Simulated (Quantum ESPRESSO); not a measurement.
# 1T-BiTeBr, 1 layer, stepped through the field along the normal, part 2 of 4

Aim: how the results for 1T-BiTeBr, 1 layer change with the field along the normal.

Quantum ESPRESSO 7.5; plane-wave DFT, PBE, PseudoDojo fully relativistic norm-conserving pseudopotentials.

So far. Step 2 (Variable-cell relaxation of the reference):  The last row is no step: it is a fresh SCF in the final cell with a new plane-wave basis, -0 meV from the row before.

### Step 3. Ground state, 0 V/Å

The self-consistent run of this member.

Level of this step: plane-wave DFT, PBE, PseudoDojo fully relativistic norm-conserving pseudopotentials (Quantum ESPRESSO 7.5).

File m0.scf.in:

```
&control
  prefix = 'm0.scf'
  outdir = './out'
  pseudo_dir = './pseudo'
  calculation = 'scf'
  tprnfor = .true.
  tefield = .true.
  dipfield = .true.
/
&system
  ibrav = 0
  nat = 3
  ntyp = 3
  ecutwfc = 68
  ecutrho = 272
  occupations = 'smearing'
  smearing = 'fd'
  degauss = 0.002
  edir = 3
  emaxpos = 0.97
  eopreg = 0.04
  eamp = 0.0
  noncolin = .true.
  lspinorb = .true.
  nbnd = 44
/
&electrons
  conv_thr = 1e-09
  mixing_beta = 0.4
  electron_maxstep = 120
  mixing_mode = 'plain'
/
ATOMIC_SPECIES
  Br  79.9040  Br.dojo-fr-pbe-0.4-standard.upf
  Bi  208.9804  Bi.dojo-fr-pbe-0.4-standard.upf
  Te  127.6000  Te.dojo-fr-pbe-0.4-standard.upf
CELL_PARAMETERS angstrom
  4.27206169500000 0.00000000000000 0.00000000000000
  -2.13603084800000 3.69971395500000 0.00000000000000
  0.00000000000000 0.00000000000000 20.11082310000000
ATOMIC_POSITIONS crystal
  Br  0.666666666700 0.333333333300 0.408191970500
  Bi  0.000000000000 0.000000000000 0.499600689300
  Te  0.333333333300 0.666666666700 0.587668201900
K_POINTS automatic
  6 6 1 0 0 0
```

Command:

```sh
> OMP_NUM_THREADS=1 mpirun -n 4 pw.x -nk 2 -in m0.scf.in > m0.scf.out
```

The log of the run:

```text
[banner, memory and clock lines left out]
Program PWSCF v.7.5 starts
[citation notice left out]

[...]
bravais-lattice index     =            0
     lattice parameter (alat)  =       8.0730  a.u.
     unit-cell volume          =    2145.0238 (a.u.)^3
     number of atoms/cell      =            3
     number of atomic types    =            3
     number of electrons       =        38.00
     number of Kohn-Sham states=           44
     kinetic-energy cutoff     =      68.0000  Ry
     charge density cutoff     =     272.0000  Ry
     scf convergence threshold =      1.0E-09
     mixing beta               =       0.4000
     number of iterations used =            8  plain     mixing
     Exchange-correlation= PBE
                           (   1   4   3   4   0   0   0)
     Non magnetic calculation with spin-orbit

[...]
PseudoPot. # 1 for Br read from file:
     ./pseudo/Br.dojo-fr-pbe-0.4-standard.upf
     Pseudo is Norm-conserving + core correction, Zval =  7.0
     Generated using ONCVPSP code by D. R. Hamann
     Using radial grid of 1110 points, 10 beta functions with:
                l(1) =   0
                l(2) =   0
                l(3) =   1
                l(4) =   1
                l(5) =   1
                l(6) =   1
                l(7) =   2
                l(8) =   2
                l(9) =   2
               l(10) =   2

     PseudoPot. # 2 for Bi read from file:
     ./pseudo/Bi.dojo-fr-pbe-0.4-standard.upf
     Pseudo is Norm-conserving + core correction, Zval = 15.0
     Generated using ONCVPSP code by D. R. Hamann
     Using radial grid of 1562 points, 10 beta functions with:
                l(1) =   0
                l(2) =   0
                l(3) =   1
                l(4) =   1
                l(5) =   1
                l(6) =   1
                l(7) =   2
                l(8) =   2
                l(9) =   2
               l(10) =   2

     PseudoPot. # 3 for Te read from file:
     ./pseudo/Te.dojo-fr-pbe-0.4-standard.upf
     Pseudo is Norm-conserving + core correction, Zval = 16.0
     Generated using ONCVPSP code by D. R. Hamann
     Using radial grid of 1324 points, 10 beta functions with:
                l(1) =   0
                l(2) =   0
                l(3) =   1
                l(4) =   1
                l(5) =   1
                l(6) =   1
                l(7) =   2
                l(8) =   2
                l(9) =   2
               l(10) =   2

     atomic species   valence    mass     pseudopotential
     Br                7.00    79.90400     Br( 1.00)
     Bi               15.00   208.98040     Bi( 1.00)
     Te               16.00   127.60000     Te( 1.00)

     No symmetry found

[...]
number of k points=    20  Fermi-Dirac smearing, width (Ry)=  0.0020
[...]
Dense  grid:   162391 G-vectors     FFT dimensions: (  45,  45, 200)

     Initial potential from superposition of free atoms

     starting charge      37.9987, renormalised to      38.0000

     negative rho (up, down):  7.340E-05 0.000E+00

     Adding external electric field

     Computed dipole along edir(3) :
        Dipole               -0.0004 Ry au,         -0.0010 Debye
        Dipole field         -0.0000 Ry au,

        Potential amp.        0.0002 Ry
        Total length         36.4838 bohr

     Starting wfcs are   44 randomized atomic wfcs

     per-process dynamical memory:   245.9 Mb

     Self-consistent Calculation

     iteration #  1     ecut=    68.00 Ry     beta= 0.40
     Davidson diagonalization with overlap
     ethr =  1.00E-02,  avg # of iterations =  2.2

     Threshold (ethr) on eigenvalues was too large:
     Diagonalizing with lowered threshold

     Davidson diagonalization with overlap
     ethr =  2.85E-04,  avg # of iterations =  3.8

     negative rho (up, down):  3.901E-05 0.000E+00

     Adding external electric field

     Computed dipole along edir(3) :
        Dipole                0.3351 Ry au,          0.8517 Debye
        Dipole field          0.0020 Ry au,

        Potential amp.       -0.1432 Ry
        Total length         36.4838 bohr

     total energy              =    -404.95405275 Ry
     estimated scf accuracy    <       0.09270655 Ry

     iteration #  2     ecut=    68.00 Ry     beta= 0.40
[...]
negative rho (up, down):  3.149E-05 0.000E+00

[...]
Dipole               -0.0547 Ry au,         -0.1389 Debye
[...]
total energy              =    -404.95041211 Ry
     estimated scf accuracy    <       0.15192273 Ry

     iteration #  3     ecut=    68.00 Ry     beta= 0.40
[...]
negative rho (up, down):  2.341E-05 0.000E+00

[...]
Dipole                0.1355 Ry au,          0.3443 Debye
[...]
total energy              =    -404.97006564 Ry
     estimated scf accuracy    <       0.13604959 Ry

     iteration #  4     ecut=    68.00 Ry     beta= 0.40
[...]
negative rho (up, down):  5.592E-06 0.000E+00

[...]
Dipole                0.1648 Ry au,          0.4188 Debye
[...]
total energy              =    -404.98050997 Ry
     estimated scf accuracy    <       0.00240248 Ry

     iteration #  5     ecut=    68.00 Ry     beta= 0.40
[...]
negative rho (up, down):  1.280E-06 0.000E+00

[...]
Dipole                0.1481 Ry au,          0.3766 Debye
[...]
total energy              =    -404.98080823 Ry
     estimated scf accuracy    <       0.00058541 Ry

     iteration #  6     ecut=    68.00 Ry     beta= 0.40
[...]
Dipole                0.1546 Ry au,          0.3929 Debye
[...]
total energy              =    -404.98089130 Ry
     estimated scf accuracy    <       0.00011230 Ry

[...]
iteration #  9     ecut=    68.00 Ry     beta= 0.40
[...]
Dipole                0.1528 Ry au,          0.3884 Debye
[...]
total energy              =    -404.98090320 Ry
     estimated scf accuracy    <       0.00000002 Ry

     iteration # 10     ecut=    68.00 Ry     beta= 0.40
[...]
Dipole                0.1529 Ry au,          0.3886 Debye
[...]
total energy              =    -404.98090320 Ry
     estimated scf accuracy    <       0.00000001 Ry

     iteration # 11     ecut=    68.00 Ry     beta= 0.40
[...]
Dipole                0.1529 Ry au,          0.3887 Debye
[...]
total energy              =    -404.98090320 Ry
     estimated scf accuracy    <          1.4E-09 Ry

     iteration # 12     ecut=    68.00 Ry     beta= 0.40
[...]
Dipole                0.1528 Ry au,          0.3884 Debye
[...]
End of self-consistent calculation

          k = 0.0000 0.0000 0.0000 ( 20355 PWs)   bands (ev):

   -38.6812 -38.6812 -38.6678 -38.6678 -37.2190 -37.2190 -37.2080 -37.2080
   -37.2012 -37.2012 -25.8653 -25.8653 -25.8529 -25.8529 -22.8887 -22.8887
   -22.8712 -22.8712 -22.8690 -22.8690 -16.1482 -16.1482 -13.7052 -13.7052
   -10.0173 -10.0173  -4.2296  -4.2296  -3.4956  -3.4956  -3.3314  -3.3314
    -3.0683  -3.0683  -2.2053  -2.2053  -1.9374  -1.9374  -1.0642  -1.0642
     0.4945   0.4945   1.1780   1.1780

          k = 0.0000 0.1925 0.0000 ( 20371 PWs)   bands (ev):

   -38.6811 -38.6811 -38.6679 -38.6678 -37.2188 -37.2188 -37.2081 -37.2081
   -37.2012 -37.2011 -25.8644 -25.8644 -25.8533 -25.8530 -22.8874 -22.8869
   -22.8731 -22.8731 -22.8680 -22.8677 -16.0599 -16.0556 -13.5192 -13.5101
   -10.1931 -10.1793  -4.7406  -4.5550  -4.1775  -4.1052  -3.6400  -3.6308
    -3.3672  -3.1164  -2.6779  -2.5130  -2.0543  -2.0274  -0.5350  -0.3483
     0.8531   1.1266   1.4236   1.4549

[...]
the Fermi energy is    -1.4990 ev

!    total energy              =    -404.98090320 Ry
     estimated scf accuracy    <          4.0E-10 Ry
     smearing contrib. (-TS)   =      -0.00000000 Ry
     internal energy E=F+TS    =    -404.98090320 Ry

     The total energy is F=E-TS. E is the sum of the following terms:
     one-electron contribution =   -1320.24758935 Ry
     hartree contribution      =     663.99007613 Ry
     xc contribution           =    -102.61211385 Ry
     ewald contribution        =     353.88858704 Ry
     electric field correction =       0.00013682 Ry

     convergence has been achieved in  12 iterations

     Forces acting on atoms (cartesian axes, Ry/au):

     atom    1 type  1   force =    -0.00000006   -0.00000009   -0.00559596
     atom    2 type  2   force =     0.00000013    0.00000016   -0.00279202
     atom    3 type  3   force =    -0.00000007   -0.00000007    0.00838798

     Total force =     0.010463     Total SCF correction =     0.000169

[...]
```

It took 4.1 min on 4 MPI ranks of Arm Neoverse V1, shared host; peak memory 1.5 GiB; 16 min of CPU time.

Read from the output:

- free energy: -5510.0459 eV
- Fermi energy: -1.499 eV
- dipole along the normal: 0.08086 e·Å
- valence top, on the run's zero: -1.937 eV
- conduction bottom, on the run's zero: -1.064 eV
- gap by band count: 0.8732 eV

### Step 4. Potential by pp.x, 0 V/Å

plot_num = 11 writes the bare and Hartree potential, from which vacuum levels or, in a crystal, the mean potential are read.

File m0.pot.in:

```
&inputpp
  prefix = 'm0.scf'
  outdir = './out'
  filplot = 'm0.pot.dat'
  plot_num = 11
/
```

Command:

```sh
> OMP_NUM_THREADS=1 mpirun -n 4 pp.x -in m0.pot.in > m0.pot.out
```

The log of the run:

```text
[banner, memory and clock lines left out]
Program POST-PROC v.7.5 starts

          URL

     ./out/m0.scf.save/

     IMPORTANT: XC functional enforced from input :
     Exchange-correlation= PBE
                           (   1   4   3   4   0   0   0)
     Any further DFT definition will be discarded
     Please, verify this is what you really want

     Adding external electric field

     Computed dipole along edir(3) :
        Dipole                0.1528 Ry au,          0.3884 Debye
        Dipole field          0.0009 Ry au,

        Potential amp.       -0.0653 Ry
        Total length         36.4838 bohr

     Calling punch_plot, plot_num =  11

     Adding external electric field

     Computed dipole along edir(3) :
        Dipole                0.1528 Ry au,          0.3884 Debye
        Dipole field          0.0009 Ry au,

        Potential amp.       -0.0653 Ry
        Total length         36.4838 bohr

     Writing data to file  m0.pot.dat
     Message from routine chdens:
     namelist plot not found or invalid, exiting
```

Run time: 1.1 s. Hardware: 4 MPI ranks; peak memory 0.09 GiB; 4 s of CPU time.

This step gave:

```
slope of the potential above                                          : 4.88e-5 eV/Å
upper vacuum line continued to the top atoms, over the valence top    : 5.456 eV
slope of the potential below                                          : -7.34e-6 eV/Å
lower vacuum line continued to the bottom atoms, over the valence top : 6.382 eV
vacuum level at the upper face over the valence top of the mesh       : 5.456 eV
vacuum level at the lower face over the valence top of the mesh       : 6.382 eV
```

Electrostatic potential energy of an electron, with the sawtooth; zero at the highest filled level of the SCF mesh. Potential energy, planar mean against z:

```
z (Å)  potential energy, planar mean (eV)
    0                                6.15
    1                                6.38
    2                                6.38
    3                                6.38
    4                                6.38
    5                                6.38
    6                                6.35
    7                                5.60
    8                               -4.73
    9                              -0.162
   10                               -9.34
   11                               -2.89
   12                               -7.88
   13                                3.77
   14                                5.35
   15                                5.45
   16                                5.46
   17                                5.46
   18                                5.46
   19                                5.46
   20                                6.02
```

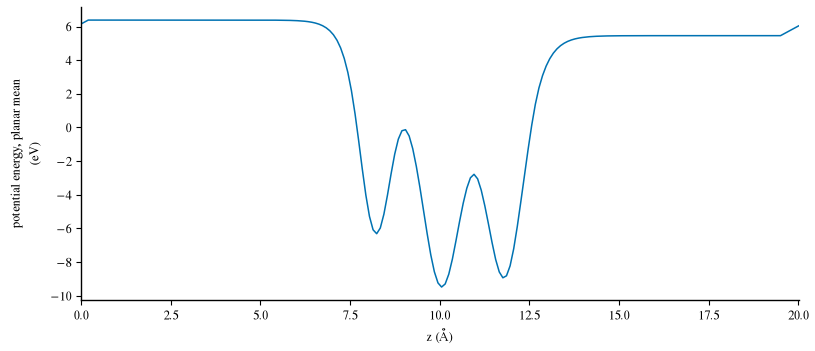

Potential energy, planar mean against z.

(Continued in part 3 of 4.)

[Logs are printed without paths, hosts, clocks, repeated set-up lines and the standing remarks that a program may print on its own settings, such as how far it seeks lower states.]

[Hosts, paths, dates, database ids (printed as entryN), source tags and the programs' standing remarks are cut or masked in the printed files.]

[Maps of the electrostatic potential energy from the unnamed code leave out the sawtooth potential of an applied field or a dipole correction, so their vacuum need not be flat; planar profiles and work functions include it.]
